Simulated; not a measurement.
**Single-point calculation of TiNb2Cd2C3**

System: TiNb2Cd2C3 (I4/mmm, 8 atoms in the cell).
Method: DFT PBE, scalar-relativistic, plane waves, PAW, spin-polarised.

The structure was made by a generator, so it may or may not be a known phase. Figures and captions count atoms from 1; the log counts them from 0 in places.

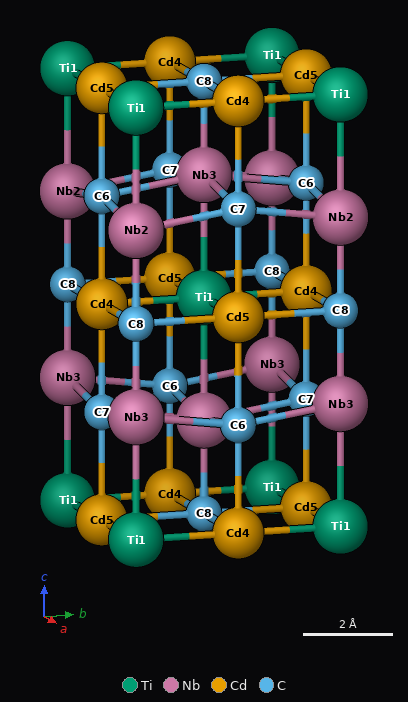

Fig. 1: The input geometry (ball-and-stick view of the cell 2 times as large as that of the calculation, set on its symmetry axes, seen slightly off an axis; atoms are numbered from 1 in the order of the input). An atom can appear more than once, as a periodic image. Near neighbours in the periodic cell (some may lie outside the picture): Ti has 4 Cd at 2.43 Å and 2 Nb at 2.82 Å; Nb has 5 C at 2.14 to 2.46 Å and 1 Ti at 2.82 Å; Cd has 4 C at 2.43 to 2.48 Å and 2 Ti at 2.43 Å; C has 2 Cd at 2.48 Å and 4 Nb at 2.46 Å; C has 4 Cd at 2.43 Å and 2 Nb at 2.14 Å.

## Input file
```yaml
crystal:
  lattice:
    - [-2.4320173995, 2.4320173995, 4.966452468]
    - [2.4320173995, -2.4320173995, 4.966452468]
    - [2.4320173995, 2.4320173995, -4.966452468]
  atoms:
    - { symbol: Ti, position: [0.0, 0.0, 0.0], spin: 1.0 }
    - { symbol: Nb, position: [0.7157578938, 0.7157578938, 0.0], spin: 1.0 }
    - { symbol: Nb, position: [0.2842421062, 0.2842421062, 0.0], spin: 1.0 }
    - { symbol: Cd, position: [0.5, 0.0, 0.5] }
    - { symbol: Cd, position: [0.0, 0.5, 0.5] }
    - { symbol: C, position: [0.75, 0.25, 0.5] }
    - { symbol: C, position: [0.25, 0.75, 0.5] }
    - { symbol: C, position: [0.5, 0.5, 0.0] }
basis:
  ecutwfc: 420
kpoints:
  mp_grid: { grid: [6, 6, 6] }
hamiltonian:
  xc: pbe
scf:
  occupations: { method: gaussian, width: 0.1 }
  lower_state_search: "off"
output:
  forces: true
  stress: true
  eigenvalues: true
  populations: true
magnetization:
  spin_polarized: true
```

Run on 1 thread of Intel Xeon @ 2.50GHz (Skylake/Cascade Lake), 16 GiB of memory available, shared host.

Run as:
```bash
dft run input.yaml --threads 1 --pin off --max-ram 2560MiB --backend cpu --events-out ev --progress --plain --runs-dir out
```

## Log
```
Engine: dft, x86_64-unknown-linux-gnu
Pseudopotentials: kind: paw
Pseudopotential: Ti, paw, valence charge 12, recommended cutoff 420 eV (normal), Ti.paw
Pseudopotential: Nb, paw, valence charge 13, recommended cutoff 420 eV (normal), Nb.paw
Pseudopotential: Cd, paw, valence charge 20, recommended cutoff 420 eV (normal), Cd.paw
Pseudopotential: C, paw, valence charge 4, recommended cutoff 420 eV (normal), C.paw
Functional definition: PBE
  parameter kappa = 0.804
  parameter beta = 0.06672455060314922
  exchange = pbe_x(kappa = kappa, mu = beta*pi^2/3)
  correlation = pbe_c(beta = beta)
Crystal: 8 atoms, lattice volume = 117.500 Å³
Basis set: ecut = 420 eV, 2301 PW (Γ), exchange–correlation on 90×90×90 points (8 copies of the dense FFT grid, shifted against one another)
Bands: 56, of which v1, the nominal top of the filled ones, is band 45 counted from 1 (44 counted from 0)
Symmetry: 16 space group operations
Space group: I4/mmm (ITA 139), of the structure as read, at distance tolerance 4.9e-5 Å
Magnetic group: BNS 139.531 (UNI 1191), of the structure as read, at distance tolerance 4.9e-5 Å
k-points: 30 of 216
Non-local potential: Ti, projectors of the file, l = 0: 3, l = 1: 2, l = 2: 3, l = 3: 1
Non-local potential: Nb, projectors of the file, l = 0: 3, l = 1: 2, l = 2: 2, l = 3: 1
Non-local potential: Cd, projectors of the file, l = 0: 3, l = 1: 2, l = 2: 2, l = 3: 1
Non-local potential: C, projectors of the file, l = 0: 2, l = 1: 2, l = 2: 1
PAW form: soft (Blöchl's): semilocal exchange-correlation on the pseudo side does not see the compensation charge
PAW one-centre angular grid: Ti, 590 points (default); XC on 64 Gauss nodes
PAW one-centre angular grid: Nb, 590 points (default); XC on 64 Gauss nodes
PAW one-centre angular grid: Cd, 590 points (default); XC on 64 Gauss nodes
PAW one-centre angular grid: C, 110 points (default); XC on 64 Gauss nodes
Initial density: superposition of atomic densities (chi_scale 0.1, normalization cell, long waves kept (reshape's long-wave potential 0.03 eV rms))
Starting moments: Σ|m| = 3 μB on 3 of 8 sites
Initial wavefunctions: pseudopotential atomic-orbital guess
Functional: x = pbe(κ = 0.804, μ = 0.2195149727645171), c = pbe(β = 0.06672455060314922)
SCF iter   1: F=—  HF=-28868.901200 eV  |F-HF|=—  |Δ(HF+E_count)|=         —  Δρ=1.48e-1 (↑1.48e-1 ↓1.05e-1)  dr2=1.47e2  dr2_m=9.90e-1  M=2.069 μB ∫|m|=2.077 μB  β_m=0.30  ethr=3.10e-3  ⟨swp⟩=5.6  Hψ=10592  notcnv=0  defer=6
preconditioner: auto → Kerker (q_TF=auto, 2.610 Å⁻¹)  [metal: Δε(μ)=0.007 eV  Ē_g=7.879 eV  σ=0.100 eV  W_gap=0.04  n_scr=36 (ndim 8)  ℏωp=24.2 eV  f_vac=0.000  D(μ)=6.06/eV (n_scr^D=60)]
spin=Collinear: Kerker preconditioning applied to the charge; magnetization (m = ρ↑ − ρ↓) channel mixes plain (no charge-response kernel on spin).
SCF iter   2: F=—  HF=-28858.322172 eV  |F-HF|=—  |Δ(HF+E_count)|=    1.06e1  Δρ=7.03e-2 (↑7.03e-2 ↓3.83e-2)  dr2=1.71e1  dr2_m=6.21e-1  M=1.189 μB ∫|m|=1.269 μB  β_m=0.30  ethr=3.10e-3  ⟨swp⟩=4.2  Hψ=7793  notcnv=0  defer=172
SCF iter   3: F=—  HF=-28856.262550 eV  |F-HF|=—  |Δ(HF+E_count)|=    2.06e0  Δρ=3.52e-2 (↑3.52e-2 ↓1.97e-2)  dr2=3.16e0  dr2_m=2.19e-1  M=1.328 μB ∫|m|=1.393 μB  β_m=0.30  ethr=3.10e-3  ⟨swp⟩=3.3  Hψ=6815  notcnv=0  defer=173
SCF iter   4: F=—  HF=-28855.810430 eV  |F-HF|=—  |Δ(HF+E_count)|=   4.52e-1  Δρ=2.00e-2 (↑1.54e-2 ↓2.00e-2)  dr2=1.72e0  dr2_m=9.46e-2  M=1.307 μB ∫|m|=1.382 μB  β_m=0.30  ethr=3.10e-3  ⟨swp⟩=3.2  Hψ=6842  notcnv=0  defer=173
SCF iter   5: F=—  HF=-28855.785926 eV  |F-HF|=—  |Δ(HF+E_count)|=   2.45e-2  Δρ=1.90e-2 (↑1.90e-2 ↓1.15e-2)  dr2=1.22e0  dr2_m=6.98e-2  M=1.278 μB ∫|m|=1.361 μB  β_m=0.30  ethr=1.91e-3  ⟨swp⟩=3.0  Hψ=4910  notcnv=0  defer=163
SCF iter   6: F=—  HF=-28855.773541 eV  |F-HF|=—  |Δ(HF+E_count)|=   1.24e-2  Δρ=1.37e-2 (↑1.28e-2 ↓1.37e-2)  dr2=1.27e0  dr2_m=3.40e-2  M=1.199 μB ∫|m|=1.264 μB  β_m=0.30  ethr=1.36e-3  ⟨swp⟩=3.1  Hψ=6699  notcnv=0  defer=156
SCF iter   7: F=—  HF=-28855.697199 eV  |F-HF|=—  |Δ(HF+E_count)|=   7.63e-2  Δρ=5.57e-3 (↑4.74e-3 ↓5.57e-3)  dr2=5.34e-2  dr2_m=2.34e-2  M=1.163 μB ∫|m|=1.240 μB  β_m=0.30  ethr=1.36e-3  ⟨swp⟩=2.8  Hψ=4036  notcnv=0  defer=154
Mixer restart at iter 7: flushing history
spin-set hold released at iteration 7 (site moments contracting): the magnetisation degrees of freedom join the quasi-Newton model from the next iteration; the mixer history was flushed
SCF iter   8: F=—  HF=-28855.700630 eV  |F-HF|=—  |Δ(HF+E_count)|=   3.43e-3  Δρ=4.48e-3 (↑3.33e-3 ↓4.48e-3)  dr2=7.85e-3  dr2_m=1.48e-2  M=1.114 μB ∫|m|=1.186 μB  β_m=0.46  ethr=5.93e-5  ⟨swp⟩=1.6  Hψ=3808  notcnv=0  defer=139
SCF iter   9: F=—  HF=-28855.706956 eV  |F-HF|=—  |Δ(HF+E_count)|=   6.33e-3  Δρ=3.03e-3 (↑3.03e-3 ↓2.64e-3)  dr2=1.16e-2  dr2_m=7.37e-3  M=1.070 μB ∫|m|=1.137 μB  β_m=0.64  ethr=8.72e-6  ⟨swp⟩=2.0  Hψ=5892  notcnv=0  defer=139
SCF iter  10: F=—  HF=-28855.713744 eV  |F-HF|=—  |Δ(HF+E_count)|=   6.79e-3  Δρ=1.36e-3 (↑7.11e-4 ↓1.36e-3)  dr2=4.31e-3  dr2_m=6.99e-4  M=0.964 μB ∫|m|=1.013 μB  β_m=0.62  ethr=8.72e-6  ⟨swp⟩=2.0  Hψ=5449  notcnv=0  defer=139
SCF iter  11: F=—  HF=-28855.714333 eV  |F-HF|=—  |Δ(HF+E_count)|=   5.89e-4  Δρ=4.89e-4 (↑4.71e-4 ↓4.89e-4)  dr2=2.36e-4  dr2_m=2.12e-4  M=0.927 μB ∫|m|=0.968 μB  β_m=0.81  ethr=4.79e-6  ⟨swp⟩=1.8  Hψ=3966  notcnv=0  defer=138
SCF iter  12: F=—  HF=-28855.714939 eV  |F-HF|=—  |Δ(HF+E_count)|=   6.06e-4  Δρ=2.32e-4 (↑2.32e-4 ↓2.16e-4)  dr2=4.08e-5  dr2_m=4.81e-5  M=0.884 μB ∫|m|=0.913 μB  β_m=0.90  ethr=2.62e-7  ⟨swp⟩=2.1  Hψ=5496  notcnv=0  defer=138
SCF iter  13: F=—  HF=-28855.715019 eV  |F-HF|=—  |Δ(HF+E_count)|=   8.06e-5  Δρ=1.41e-4 (↑1.41e-4 ↓1.10e-4)  dr2=1.24e-5  dr2_m=1.50e-5  M=0.858 μB ∫|m|=0.888 μB  β_m=0.95  ethr=4.53e-8  ⟨swp⟩=2.1  Hψ=5546  notcnv=0  defer=136
SCF iter  14: F=—  HF=-28855.715051 eV  |F-HF|=—  |Δ(HF+E_count)|=   3.15e-5  Δρ=1.08e-4 (↑5.10e-5 ↓1.08e-4)  dr2=1.17e-5  dr2_m=6.18e-6  M=0.843 μB ∫|m|=0.876 μB  β_m=0.98  ethr=1.38e-8  ⟨swp⟩=2.2  Hψ=5497  notcnv=0  defer=136
SCF iter  15: F=—  HF=-28855.715064 eV  |F-HF|=—  |Δ(HF+E_count)|=   1.37e-5  Δρ=5.13e-5 (↑4.88e-5 ↓5.13e-5)  dr2=9.80e-7  dr2_m=2.46e-6  M=0.836 μB ∫|m|=0.868 μB  β_m=0.99  ethr=1.30e-8  ⟨swp⟩=2.2  Hψ=5484  notcnv=0  defer=136
SCF iter  16: F=—  HF=-28855.715070 eV  |F-HF|=—  |Δ(HF+E_count)|=   5.80e-6  Δρ=2.71e-5 (↑2.10e-5 ↓2.71e-5)  dr2=6.55e-7  dr2_m=4.74e-7  M=0.829 μB ∫|m|=0.861 μB  β_m=0.99  ethr=1.09e-9  ⟨swp⟩=3.0  Hψ=6182  notcnv=0  defer=136
SCF iter  17: F=—  HF=-28855.715071 eV  |F-HF|=—  |Δ(HF+E_count)|=   9.08e-7  Δρ=1.90e-5 (↑9.04e-6 ↓1.90e-5)  dr2=1.02e-6  dr2_m=6.98e-8  M=0.827 μB ∫|m|=0.858 μB  β_m=0.91  ethr=7.28e-10  ⟨swp⟩=2.5  Hψ=6000  notcnv=0  defer=136
iter 18 did not close the SCF: its close was put off for a magnetic moment that had not settled (scf_convergence_deferred on its scf_iter line)
SCF iter  18: F=-28855.715071 eV  HF=-28855.715071 eV  |F-HF|=7.30e-8  |Δ(HF+E_count)|=   6.12e-8  Δρ=5.01e-6 (↑5.01e-6 ↓2.74e-6)  dr2=8.92e-8  dr2_m=6.82e-9  M=0.826 μB ∫|m|=0.856 μB  β_m=0.95  ethr=1.11e-10  ⟨swp⟩=8.7  Hψ=14059  notcnv=0
SCF iter  19: F=-28855.715071 eV  HF=-28855.715071 eV  |F-HF|=3.53e-9  |Δ(HF+E_count)|=   9.30e-9  Δρ=1.24e-6 (↑8.90e-7 ↓1.24e-6)  dr2=4.36e-9  dr2_m=3.82e-10  M=0.826 μB ∫|m|=0.856 μB  ethr=9.91e-11  ⟨swp⟩=2.0  Hψ=9099  notcnv=0
SCF 1 converged in 19 iterations: F = -28855.715071 eV  dr2 = 4.36e-9
  greatest PAW one-centre occupation: 1.000 electrons in one spin orbital (limit 2), on the Cd atom at site 4 (counted from 0), in its partial waves of l = 0
```

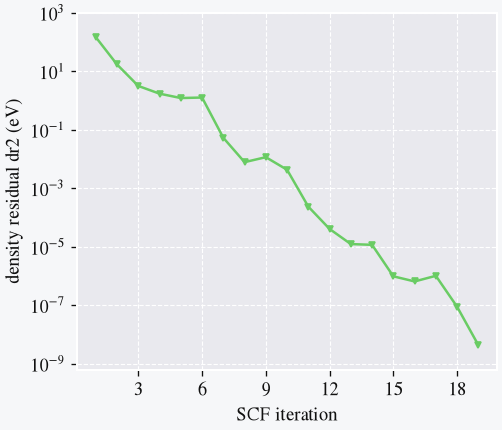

Fig. 2: Convergence of the self-consistent field: density residual dr2 against the SCF iteration. The residual falls almost steadily, with no more than small rises.

```
SCF converged after 19 iterations
Magnetization: 0.8258 μB (45.4129 up, 44.5871 down)
Absolute magnetization: 0.8578 μB (∫|ρ↑−ρ↓|, with the PAW one-centre terms)
Spin contamination: 0.0678 ħ² per cell (⟨S²⟩ above its minimum at these occupations)
Per-site moments (μB) at R_I (Å): [(0.49908693564099044, 1.0032071772937499), (0.004330489621914942, 0.884029842426631), (0.004330489621915021, 0.8840298424266307), (0.0126782616048177, 1.0032071772937499), (0.012678261604818138, 1.0032071772937499), (-0.0007263677721513185, 1.0129703871829887), (-0.0007263677721515159, 1.0129703871829887), (0.03578812507727639, 0.8840298424266307)]
Free energy (F): -28855.715071 eV
Harris-Foulkes:  -28855.715071 eV  (|F-HF|=3.53e-9)
Internal energy: -28855.683935 eV  (E = F + TS)
E sigma→0 (E₀):  -28855.699503 eV
Entropy (-TS):   -0.031136 eV (-3.892 meV/atom)
Fermi energy:    15.109681 eV
--- Per-component energies (eV) ---
  E_band       = -1067.273123
  E_kinetic    = 2316.822091
  E_local      = -9127.224468  (includes V_loc(G=0)·N_el)
  E_nonlocal   = 394.429487
  E_hartree    = 3995.394332
  E_xc         = -942.198118
  E_vxc        = -1164.772636  (∫ρ·V_xc dr)
  E_paw        = -15652.605860  (= ΣΔE_a)
  E_vpaw       = -1477.312598  (= ΣTr[D̂ρ^β])
  E_aug_tail   = 0.000167  (compensation charges beyond the density's cutoff)
  E_ewald      = -9840.301566
  E_smearing   = -0.031136  (= −TS)
  E_closure    = 0.000000  (closes the sum)
  Σ components = -28855.715071   (vs F -28855.715071, Δ=0.00e0)
--- Forces (eV/Å), atoms counted from 1 ---
  atom   1  Ti    -0.00000000     0.00000000     0.00000000
  atom   2  Nb     0.00000000     0.00000000    -0.17894164
  atom   3  Nb     0.00000000    -0.00000000     0.17894164
  atom   4  Cd     0.00000000     0.00000000    -0.00000000
  atom   5  Cd     0.00000000     0.00000000    -0.00000000
  atom   6  C     -0.00000000     0.00000000     0.00000000
  atom   7  C      0.00000000     0.00000000     0.00000000
  atom   8  C      0.00000000     0.00000000     0.00000000
  max |Σ_I F_I| component: 2.78e-17 eV/Å
--- Stress (GPa, compression-positive) ---
       -0.020447       0.000000       0.000000
        0.000000      -0.020447       0.000000
       -0.000000      -0.000000      -0.468444
  P = ⅓ Tr σ = -0.1698 GPa (-1.698 kbar)
--- Band table (eV; the first three rows and the last of 60) ---
  k-point 0 ↑: bands = ["-88.2295", "-88.2291", "-49.4830", "-49.4830", "-49.2034", "-49.2034", "-49.1877", "-49.1869", "-41.8803", "-40.7789", "-40.7630", "-18.3308", "-18.2795", "-18.2795", "-16.8521", "-16.8521", "-16.8399", "-16.7971", "-16.7390", "-16.7390", "2.7295", "3.6120", "4.8096", "5.0973", "5.1193", "5.1784", "5.5435", "5.5435", "5.9014", "5.9771", "5.9771", "6.0924", "7.5770", "10.6043", "10.6043", "10.9043", "11.0101", "11.4924", "12.3054", "12.3054", "13.1270", "13.3725", "13.9317", "14.0555", "14.0555", "15.7350", "15.7350", "15.7376", "16.1421", "16.3695", "16.3695", "16.8365", "16.8365", "16.9019", "17.2463", "18.2972"]
  k-point 1 ↑: bands = ["-88.2294", "-88.2291", "-49.4848", "-49.4820", "-49.2041", "-49.2027", "-49.1876", "-49.1870", "-41.8777", "-40.7768", "-40.7651", "-18.3308", "-18.2885", "-18.2884", "-16.8580", "-16.8436", "-16.8242", "-16.7914", "-16.7716", "-16.7350", "2.9867", "3.7840", "4.9092", "5.1935", "5.2473", "5.2811", "5.5327", "5.6184", "5.8057", "5.9042", "5.9719", "5.9951", "7.3280", "9.5137", "10.3078", "10.7758", "11.5005", "11.9773", "12.2156", "12.2402", "12.5557", "13.2285", "13.7875", "13.9587", "14.8439", "15.4615", "15.4943", "15.9740", "16.0159", "16.0974", "16.4321", "16.5460", "16.5722", "16.9749", "17.5305", "18.0572"]
  k-point 2 ↑: bands = ["-88.2293", "-88.2292", "-49.4884", "-49.4801", "-49.2056", "-49.2012", "-49.1874", "-49.1872", "-41.8725", "-40.7726", "-40.7693", "-18.3308", "-18.3066", "-18.3060", "-16.8699", "-16.8557", "-16.8311", "-16.7965", "-16.7516", "-16.7270", "3.6365", "4.1666", "5.1236", "5.3683", "5.3704", "5.4891", "5.5087", "5.5512", "5.7626", "5.7643", "5.8678", "6.0346", "6.7882", "8.9453", "10.3917", "10.5323", "10.7384", "11.2317", "11.5681", "12.0368", "12.0636", "13.4188", "14.3585", "14.6149", "14.9601", "15.1274", "15.3981", "15.6124", "15.6136", "15.6784", "16.3443", "16.5295", "16.7031", "16.9565", "17.7591", "18.2858"]
  k-point 29 ↓: bands = ["-88.2242", "-88.2238", "-49.4733", "-49.4733", "-49.2003", "-49.2003", "-49.1847", "-49.1839", "-41.3740", "-40.7747", "-40.7568", "-17.8525", "-17.8525", "-17.6800", "-16.8488", "-16.8488", "-16.8452", "-16.7531", "-16.7356", "-16.7356", "3.0642", "3.9584", "4.0506", "5.1230", "5.1348", "5.3303", "5.5621", "5.5621", "5.9741", "5.9741", "6.1008", "6.3483", "6.7819", "10.1448", "10.8986", "10.8986", "11.0937", "12.2939", "12.2939", "12.5764", "13.3925", "13.5372", "13.5372", "13.8010", "15.1847", "15.2160", "15.2160", "16.2818", "16.4611", "17.0053", "17.0690", "17.0690", "17.1766", "17.2012", "17.2012", "17.9685"]
--- Löwdin populations: 8 sites ---
  site symbol       q [e]    m [muB]
     0     Ti     12.2155     0.7175
     1     Nb     12.5179     0.0113
     2     Nb     12.5179     0.0113
     3     Cd     18.7003     0.0091
     4     Cd     18.7003     0.0091
     5      C      4.8902    -0.0039
     6      C      4.8902    -0.0039
     7      C      4.9926     0.0567
  spilling = 0.006391 (of n_electrons = 90.000000)
```

## File populations.tsv
```
# site	symbol	l	j	q_up	q_dn
# orbitals = lowdin
# n_electrons = 90.000000
# spilling = 0.006391
0	Ti	0_3S	-	0.963578	0.963391
0	Ti	0_4S	-	0.541191	0.518474
0	Ti	1_3P	-	2.989274	2.988850
0	Ti	2_3D	-	1.972448	1.278275
1	Nb	0_4S	-	0.970503	0.970329
1	Nb	0_5S	-	0.286795	0.283049
1	Nb	1_4P	-	2.989942	2.988310
1	Nb	2_4D	-	2.017387	2.011601
2	Nb	0_4S	-	0.970503	0.970329
2	Nb	0_5S	-	0.286795	0.283049
2	Nb	1_4P	-	2.989942	2.988310
2	Nb	2_4D	-	2.017387	2.011601
3	Cd	0_4S	-	0.993289	0.993191
3	Cd	0_5S	-	0.428467	0.422135
3	Cd	1_4P	-	2.997452	2.996864
3	Cd	2_4D	-	4.935473	4.933395
4	Cd	0_4S	-	0.993289	0.993191
4	Cd	0_5S	-	0.428467	0.422135
4	Cd	1_4P	-	2.997452	2.996864
4	Cd	2_4D	-	4.935473	4.933395
5	C	0_2S	-	0.771421	0.767147
5	C	1_2P	-	1.671698	1.679894
6	C	0_2S	-	0.771421	0.767147
6	C	1_2P	-	1.671698	1.679894
7	C	0_2S	-	0.792325	0.764250
7	C	1_2P	-	1.732346	1.703706
```

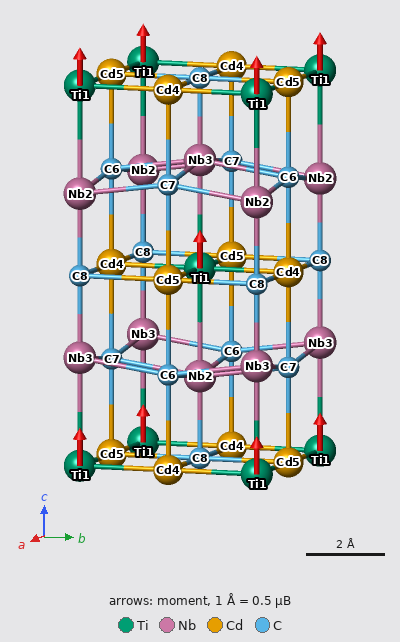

Fig. 3: Magnetic moments of the sites as red arrows (ball-and-stick view of the cell 2 times as large as that of the calculation, set on its symmetry axes, seen slightly off an axis; atoms are numbered from 1 in the order of the input); small moments hardly show. The run is collinear, so the axis drawn is arbitrary. Site moments: Ti1 (0.50 μB). They are counted near the atoms and needn't add up to the moment of the cell.

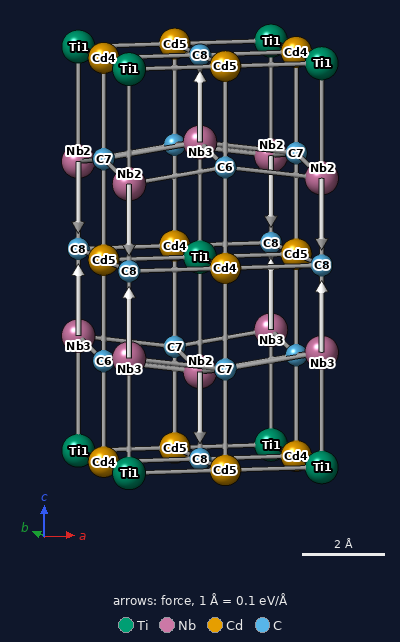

Fig. 4: Forces on the atoms as white arrows (ball-and-stick view of the cell 2 times as large as that of the calculation, set on its symmetry axes, seen slightly off an axis; atoms are numbered from 1 in the order of the input). The largest act on Nb2, Nb3 (0.18 eV/Å). The geometry is not a stationary point of this energy.

## Summary

```tsv
quantity	value
outcome	converged
space group (tolerance 0.01 Å)	I4/mmm (139)
electrons treated	90
free energy	−28855.7151 eV
Fermi energy	15.110 eV
gap on the k-point mesh	none (metallic)
net moment of the cell	0.83 μB
integrated absolute moment	0.86 μB
pressure	−0.17 GPa
largest force (length of the vector)	0.179 eV/Å
wall time	39 s
peak memory	0.7 GiB
```
